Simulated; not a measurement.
# Simulated STM of Ni(331), part 2 of 3

Aim: Tersoff-Hamann images and vacuum spectra of Ni(331).

Plane-wave DFT, PBE, built-in PAW (the session's first sound run).

So far, work function, upper face (eV): step 2 (relaxing the slab) 4.65.

## 3. Band densities for the images

This step: plane-wave DFT, PBE, built-in PAW; Tersoff-Hamann images.

In the Tersoff-Hamann model the current follows the density of the states between the Fermi level and the bias, at the tip's place. That density is a faint tail, so the mesh is dense, empty bands are added and converged tightly, and narrow windows give the spectrum.

input.yaml

```yaml
crystal:
  lattice:
    - [2.48901587, -1.1e-09, 0.0]
    - [-1.2445079325, 5.4246843206, 0.0]
    - [0.0, 0.0, 25.0754338322]
  atoms:
    - { symbol: Ni, position: [0.05263158, 0.10526316, 0.3389771861], spin: 0.7 }
    - { symbol: Ni, position: [0.736842105, 0.47368421, 0.3711817489], spin: 0.7 }
    - { symbol: Ni, position: [0.42105263, 0.84210526, 0.4033863116], spin: 0.7 }
    - { symbol: Ni, position: [0.1066320742, 0.2129088443, 0.4342344316], spin: 0.7 }
    - { symbol: Ni, position: [0.7916135896, 0.5826762864, 0.467584354], spin: 0.7 }
    - { symbol: Ni, position: [0.4755807889, 0.9506664083, 0.4995734901], spin: 0.7 }
    - { symbol: Ni, position: [0.1581268949, 0.3158603524, 0.5311792738], spin: 0.7 }
    - { symbol: Ni, position: [0.8435856547, 0.686566347, 0.563549978], spin: 0.7 }
    - { symbol: Ni, position: [0.5310363098, 0.0611557065, 0.5973697197], spin: 0.7 }
    - { symbol: Ni, position: [0.2124205274, 0.4237552962, 0.6277359858], spin: 0.7 }
    - { symbol: Ni, position: [0.8945423047, 0.7880431054, 0.6559286478], spin: 0.7 }
magnetization:
  spin_polarized: true
kpoints:
  mp_grid: { grid: [24, 12, 1] }
hamiltonian:
  xc: pbe
scf:
  occupations: { method: fermi_dirac, width: 0.05 }
  convergence: { dr2_threshold: 1.0e-09 }
  n_extra_bands: 23
efield:
  axis: 3
  dipole_correction: true
  ramp_position: 0.97
  ramp_width: 0.06
output:
  band_densities:
    - { e_range: [-0.3, 0] }
    - { e_range: [-1.0, 0] }
    - { e_range: [-2.0, 0] }
    - { e_range: [0, 0.3] }
    - { e_range: [0, 1.0] }
    - { e_range: [0, 2.0] }
    - { e_range: [-2.0, -1.8] }
    - { e_range: [-1.8, -1.6] }
    - { e_range: [-1.6, -1.4] }
    - { e_range: [-1.4, -1.2] }
    - { e_range: [-1.2, -1.0] }
    - { e_range: [-1.0, -0.8] }
    - { e_range: [-0.8, -0.6] }
    - { e_range: [-0.6, -0.4] }
    - { e_range: [-0.4, -0.2] }
    - { e_range: [-0.2, 0.0] }
    - { e_range: [0.0, 0.2] }
    - { e_range: [0.2, 0.4] }
    - { e_range: [0.4, 0.6] }
    - { e_range: [0.6, 0.8] }
    - { e_range: [0.8, 1.0] }
    - { e_range: [1.0, 1.2] }
    - { e_range: [1.2, 1.4] }
    - { e_range: [1.4, 1.6] }
    - { e_range: [1.6, 1.8] }
    - { e_range: [1.8, 2.0] }
  band_residual_tolerance: 0.0001
  dos: { projected: true, e_range: [-5, 4] }
  write_potential: true
  write_density: true
  volumetric_format: npy
```

Launch:

```bash
dft run input.yaml --threads 4 --pin off --max-ram 12288MiB --backend cpu --events-out ev --progress --plain --runs-dir out
```

Numbers of over 12 decimals in the logs are rounded to 6 here.

Output:

```text
Warning: the band count 122 (scf.n_extra_bands) hosts the net moment |M| = 7.7000 μB (N_el = 198) but caps the reachable moment at 2·n_bands − N_el = 46.0000 μB, below the 124 bands that the automatic rule leaves for it — a moment growing past the seed, or the majority channel's smearing tail, pins there with fewer empty majority states than that count leaves; raise or omit scf.n_extra_bands unless the cap is intended
[...]
Crystal: 11 atoms, lattice volume = 338.572 Å³
Basis set: ecut = 420 eV, 6581 PW (Γ)
Bands: 122, of which v1, the nominal top of the filled ones, is band 99 counted from 1 (98 counted from 0)
Symmetry: 1 space group operations
k-points: 146 of 288 (time reversal used)
[...]
Starting moments: Σ|m| = 7.7 μB on 11 of 11 sites
[...]
SCF iter   1: F=—  HF=-64223.138369 eV  |F-HF|=—  |Δ(HF+E_count)|=         —  Δρ=3.99e-2 (↑2.32e-2 ↓3.99e-2)  dr2=1.07e1  dr2_m=2.47e0  M=9.491 μB ∫|m|=9.982 μB  β_m=1.00  ethr=3.10e-3  p=-0.000 e·Å  D=-9.71e-7 V/Å  ΔV_dip=0.00 eV  dr2_dipole=1.48e-2  V_vac-E_F(+/−)=7.11/7.11 eV  ⟨swp⟩=9.1  Hψ=169934  notcnv=0  defer=1621
[...]
SCF iter  19: F=-64233.182753 eV  HF=-64233.182753 eV  |F-HF|=3.64e-10  |Δ(HF+E_count)|=   1.23e-9  Δρ=3.15e-7 (↑1.53e-7 ↓3.15e-7)  dr2=7.48e-10  dr2_m=5.01e-11  M=7.558 μB ∫|m|=8.622 μB  ethr=1.00e-12  p=-0.003 e·Å  D=-1.54e-3 V/Å  ΔV_dip=0.04 eV  dr2_dipole=3.73e-11  V_vac-E_F(+/−)=4.64/4.60 eV  ⟨swp⟩=15.3  Hψ=165264  notcnv=0
SCF 1 converged in 19 iterations: F = -64233.182753 eV  dr2 = 7.48e-10
[...]
solved again in the potential of the output density, not every published eigenvalue holds within its bar: in spin ↑, 1332 eigenvalues moved, the lowest at band 1; the one that moved furthest (k=139, band 1), published at -100.215 eV, moved by 0.00017 eV, against a bar of 0.00012 eV; in spin ↓, 1096 eigenvalues moved, the lowest at band 2; the one that moved furthest (k=6, band 28), published at -59.634 eV, moved by 0 [...]
[...]
NSCF: frozen V_eff on 6 k-points
efield: sawtooth ramp at fractional position 0.9700 (kept from the solve that this one continues, or follows in the run), width 0.0600; the density the first Hamiltonian is built on has a dipole p = -0.003 e·Å; the dipole correction subtracts the counter field D = -1.54e-3 V/Å, which shifts the + side's vacuum level by +0.04 eV against the − side's; the planar-averaged density in the ramp window peaks in size at 5.0e-6 e/Å³
SCF converged after 19 iterations
Magnetization: 7.5583 μB (102.7791 up, 95.2209 down)
Absolute magnetization: 8.6308 μB (∫|ρ↑−ρ↓|, with the PAW one-centre terms)
[...]
Per-site moments (μB) at R_I (Å): [(0.778290, 1.014321), (0.760675, 1.014503), (0.699399, 1.020392), (0.727501, 1.014321), (0.674468, 1.019491), (0.707609, 1.018899), (0.680008, 1.018899), (0.725738, 0.982140), (0.692375, 1.001923), (0.757646, 1.006499), (0.771382, 0.982140)]
Free energy (F): -64233.182753 eV
[...]
Internal energy: -64233.018725 eV  (E = F + TS)
E sigma→0 (E₀):  -64233.100739 eV
Entropy (-TS):   -0.164028 eV (-14.912 meV/atom)
Fermi energy:    3.482785 eV
Dipole field:    D = -0.001551 V/Å  (p = -0.002902 e·Å, saw-weighted, corrected)
Work function:   Φ+ = 4.6434 eV   Φ− = 4.6045 eV
[...]
--- Band table (eV; the first three rows and the last of 292) ---
  k-point 0 ↑: bands = [... 95 lower, 2.6887, 2.7691, 2.7750, 2.8340, 2.8517, 2.8719, 2.8938, 2.9356, ... 19 higher]
  k-point 1 ↑: bands = [... 95 lower, 2.6212, 2.7523, 2.7767, 2.8182, 2.8534, 2.8719, 2.8999, 2.9362, ... 19 higher]
  k-point 2 ↑: bands = [... 95 lower, 2.6179, 2.7010, 2.7234, 2.7792, 2.8027, 2.8462, 2.8688, 2.9097, ... 19 higher]
  k-point 145 ↓: bands = [... 95 lower, 3.7676, 3.8151, 3.8428, 3.8801, 4.2980, 4.9958, 5.0637, 5.4051, ... 19 higher]
--- Band densities, each state counted as filled ---
  window                                       electrons  max residual (eV)  cut levels
  e_range: [-0.3, 0]                 0.538194 + 4.944444             3.6e-6           0
  e_range: [-1, 0]                 11.715278 + 14.965278             3.6e-6           0
  e_range: [-2, 0]                 26.913194 + 30.000000             3.6e-6           0
  e_range: [0, 0.3]                  0.614583 + 5.958333             1.1e-5           0
  e_range: [0, 1]                    1.840278 + 8.437500             4.9e-5           0
  e_range: [0, 2]                   3.486111 + 10.503472             5.0e-5           0
  e_range: [-2, -1.8]                2.704861 + 2.663194             2.6e-6           0
  e_range: [-1.8, -1.6]              2.677083 + 3.451389             2.6e-6           0
  e_range: [-1.6, -1.4]              2.954861 + 3.236111             2.6e-6           0
  e_range: [-1.4, -1.2]              3.256944 + 2.944444             2.6e-6           0
  e_range: [-1.2, -1]                3.604167 + 2.739583             2.6e-6           0
  e_range: [-1, -0.8]                4.145833 + 2.819444             2.6e-6           0
  e_range: [-0.8, -0.6]              5.253472 + 2.888889             2.6e-6           0
  e_range: [-0.6, -0.4]              1.565972 + 2.902778             2.6e-6           0
  e_range: [-0.4, -0.2]              0.413194 + 3.163194             2.5e-6           0
  e_range: [-0.2, 0]                 0.336806 + 3.190972             3.6e-6           0
  e_range: [0, 0.2]                  0.385417 + 4.100694             1.1e-5           0
  e_range: [0.2, 0.4]                0.388889 + 2.954861             1.2e-5           0
  e_range: [0.4, 0.6]                0.277778 + 0.559028             4.9e-5           0
  e_range: [0.6, 0.8]                0.371528 + 0.454861             4.6e-5           0
  e_range: [0.8, 1]                  0.416667 + 0.368056             4.8e-5           0
  e_range: [1, 1.2]                  0.381944 + 0.444444             4.7e-5           0
  e_range: [1.2, 1.4]                0.298611 + 0.489583             5.0e-5           0
  e_range: [1.4, 1.6]                0.347222 + 0.409722             4.2e-5           0
  e_range: [1.6, 1.8]                0.333333 + 0.402778             3.3e-5           0
  e_range: [1.8, 2]                  0.284722 + 0.319444             3.5e-5           0
```

Elapsed: 20 min, on 4 threads of Arm Neoverse V1, shared host; peak memory 10 GiB; 80 min of CPU time.

Numbers from this step:

```
energy at zero smearing        : -64233.1007 eV
total moment                   : 7.558 μB
work function, upper face      : 4.643 eV
work function, lower face      : 4.604 eV
dipole along the normal        : -0.002902 e·Å
decay constant at -0.3 V       : 1.176 Å⁻¹
decay constant at -1 V         : 1.209 Å⁻¹
decay constant at -2 V         : 1.247 Å⁻¹
decay constant at +0.3 V       : 1.132 Å⁻¹
decay constant at +1 V         : 1.083 Å⁻¹
decay constant at +2 V         : 1.006 Å⁻¹
step between the vacuum levels : 0.03889 eV
```

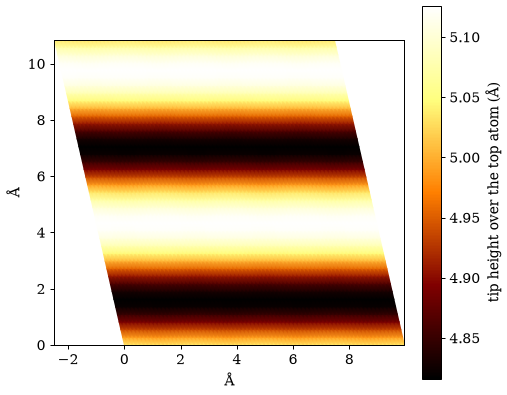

Tip height over the top atom over a1 and a2. Constant current at the density 7.237e-07 e/Å^3, sample bias +0.3 V, tip polarisation 0.4 along the up spin. The cell is repeated, with its origin at the lower left corner.

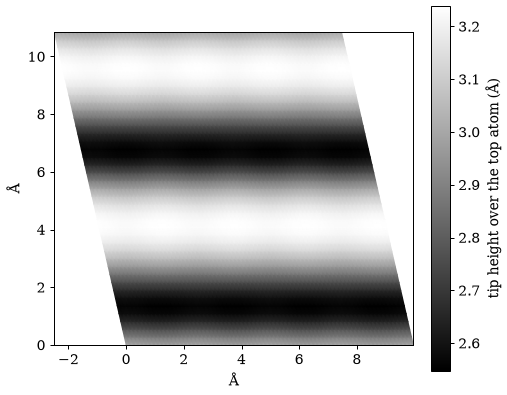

Tip height over the top atom over a1 and a2. Constant current at the density 8.027e-04 e/Å^3, sample bias +2 V, tip polarisation 0.4 along the up spin. The cell is repeated, with its origin at the lower left corner.

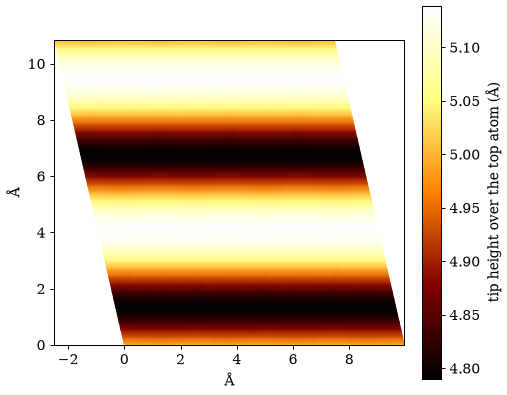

Tip height over the top atom over a1 and a2. Constant current at the density 1.486e-05 e/Å^3, sample bias +2 V. The cell is repeated, with its origin at the lower left corner.

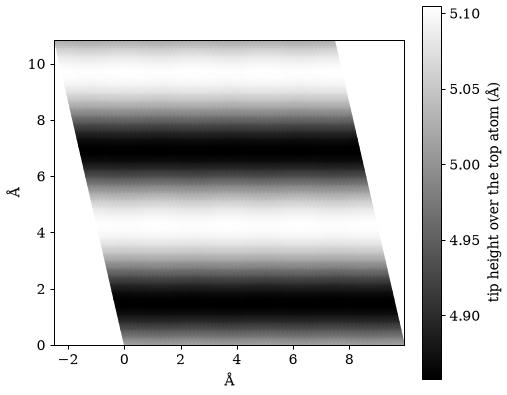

Tip height over the top atom over a1 and a2. Constant current at the density 5.115e-07 e/Å^3, sample bias -0.3 V. The cell is repeated, with its origin at the lower left corner.

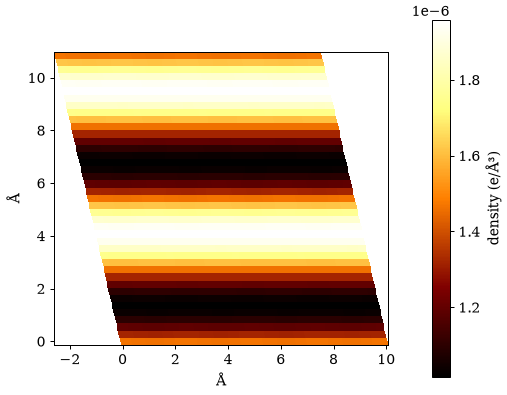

Density over a1 and a2. Constant height 5 Å over the top atom, sample bias -1 V. The cell is repeated, with its origin at the lower left corner.

The local density of states 4 A over the top atom by energy, zero at the Fermi level; values in e/(Å³ eV):

```
energy (eV)  mean over the cell  over Ni (atom 11)
      -1.90              3.0e-6             3.5e-6
      -1.70              5.8e-6             7.6e-6
      -1.50              5.1e-6             6.6e-6
      -1.30              9.0e-6             1.2e-5
      -1.10              1.0e-5             1.6e-5
      -0.90              1.5e-5             2.2e-5
      -0.70              1.3e-5             1.9e-5
      -0.50              1.8e-5             2.7e-5
      -0.30              2.3e-5             3.5e-5
      -0.10              1.4e-5             2.0e-5
       0.10              2.4e-5             3.8e-5
       0.30              3.1e-5             4.6e-5
       0.50              2.4e-5             3.4e-5
       0.70              2.2e-5             3.1e-5
       0.90              6.6e-5             9.8e-5
       1.10              7.4e-5             1.0e-4
       1.30              1.1e-4             1.6e-4
       1.50              6.6e-5             9.3e-5
       1.70              8.0e-5             1.1e-4
       1.90              6.9e-5             1.1e-4
```

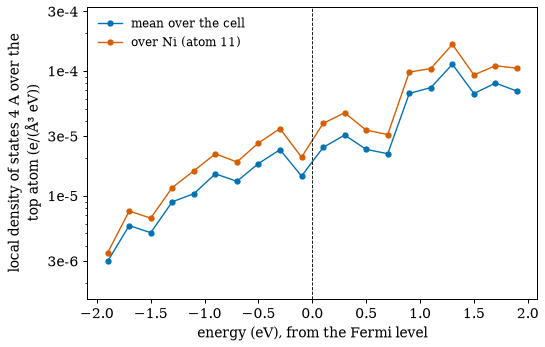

Local density of states 4 A over the top atom, plotted against energy.

The spin polarisation of the vacuum states at 4 A by energy, zero at the Fermi level:

```
energy (eV)  mean over the cell  over Ni (atom 11)
      -1.90               0.131              0.166
      -1.70               0.337              0.411
      -1.50               0.318              0.387
      -1.30               0.352              0.423
      -1.10               0.170              0.267
      -0.90             0.00231              0.152
      -0.70              -0.196            -0.0309
      -0.50              0.0849              0.141
      -0.30             -0.0221            -0.0803
      -0.10              -0.110             -0.143
       0.10              -0.384             -0.445
       0.30              -0.410             -0.444
       0.50              -0.397             -0.379
       0.70              0.0762             0.0779
       0.90               0.642              0.658
       1.10              0.0842             0.0508
       1.30              -0.238             -0.243
       1.50              -0.429             -0.481
       1.70              -0.110            -0.0974
       1.90             -0.0341             0.0720
```

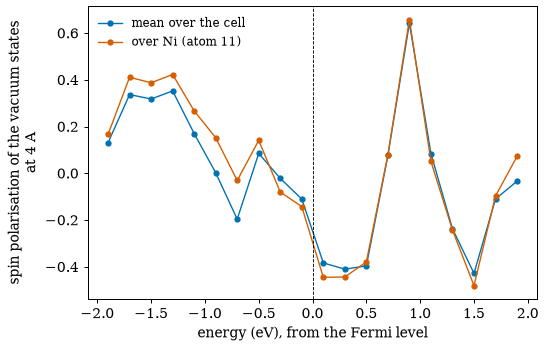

Spin polarisation of the vacuum states at 4 A against energy.

States from 0 to 2 eV. Planar mean of the window's density against height over the top atom:

```
height over the top atom (Å)  planar mean of the window's density (e/Å³)
                        1.50                                      0.0127
                        1.75                                     0.00835
                        2.00                                     0.00537
                        2.25                                     0.00341
                        2.50                                     0.00214
                        2.75                                     0.00134
                        3.00                                      8.3e-4
                        3.25                                      5.1e-4
                        3.50                                      3.1e-4
                        3.75                                      1.9e-4
                        4.00                                      1.1e-4
                        4.25                                      6.9e-5
                        4.50                                      4.1e-5
                        4.75                                      2.5e-5
                        5.00                                      1.5e-5
                        5.25                                      8.9e-6
                        5.50                                      5.4e-6
                        5.75                                      3.2e-6
                        6.00                                      1.9e-6
                        6.25                                      1.2e-6
                        6.50                                      7.2e-7
                        6.75                                      4.4e-7
                        7.00                                      2.7e-7
```

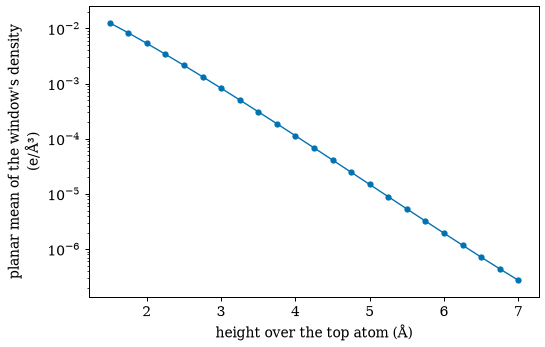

Planar mean of the window's density against height over the top atom.

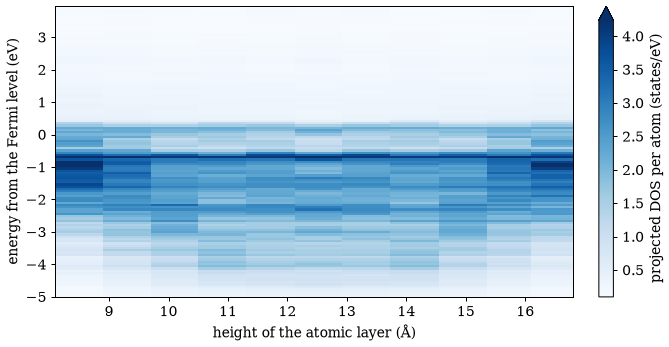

Projected DOS per atom over height of the atomic layer and energy from the Fermi level. Layers: Ni Ni Ni Ni Ni Ni Ni Ni Ni Ni Ni from below.

Site moment by atom:

```
atom  site moment (μB)
 Ni1             0.778
 Ni2             0.761
 Ni3             0.699
 Ni4             0.728
 Ni5             0.674
 Ni6             0.708
 Ni7             0.680
 Ni8             0.726
 Ni9             0.692
Ni10             0.758
Ni11             0.771
```

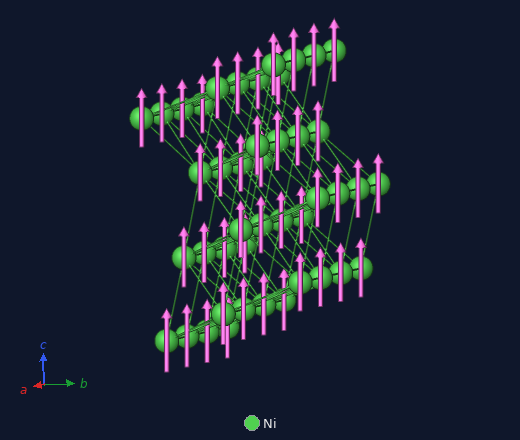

Site moment as arrows, the longest 0.778 μB. Up and down stand for the sign. Arrows give size and sign along the axis of quantisation, drawn up and down the page. 4×1×1 cells are drawn.

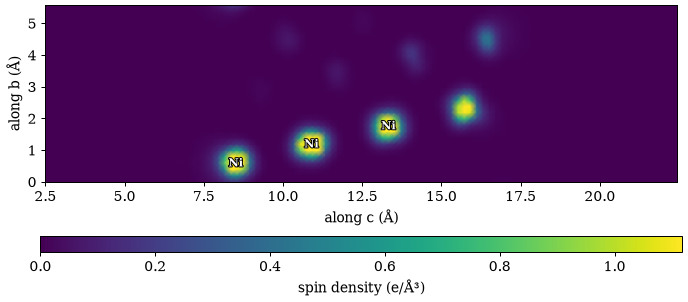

Spin density in the cb plane at fractional x = 0.107, with atoms of Ni within 0.2 Å of it. The far vacuum is left out of the map.

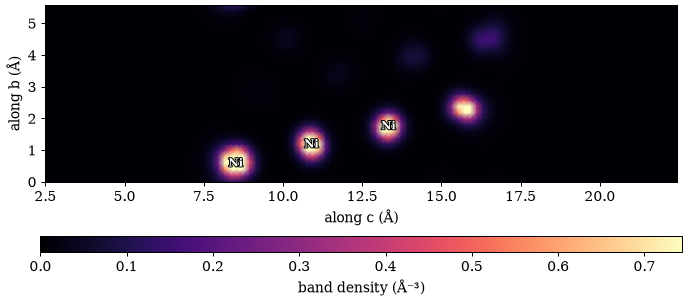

Band density in the cb plane at fractional x = 0.107, with atoms of Ni within 0.2 Å of it. The far vacuum is left out of the map.

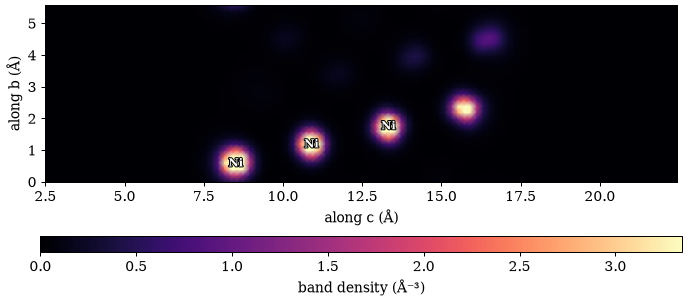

Band density in the cb plane at fractional x = 0.107, with atoms of Ni within 0.2 Å of it. The far vacuum is left out of the map.

By hand: a state at energy E under a flat barrier decays with κ = 0.512 √(barrier in eV) Å⁻¹. For the window at +0.3 V the mean barrier is 4.64 − (+0.15) = 4.49 eV, so κ = 1.09 Å⁻¹ for states at the zone centre; the fit gives 1.13 Å⁻¹. It is larger, as for states with momentum along the surface, which decay faster.

Over the biases and setpoints the corrugation runs from 0.25 to 0.70 Å.

(Continued in part 3 of 3.)

[Logs are printed without paths, hosts, clocks, repeated set-up lines and the standing remarks that a program may print on its own settings, such as how far it seeks lower states.]

[Hosts, paths, dates, database ids (printed as entryN), source tags and the programs' standing remarks are cut or masked in the printed files.]
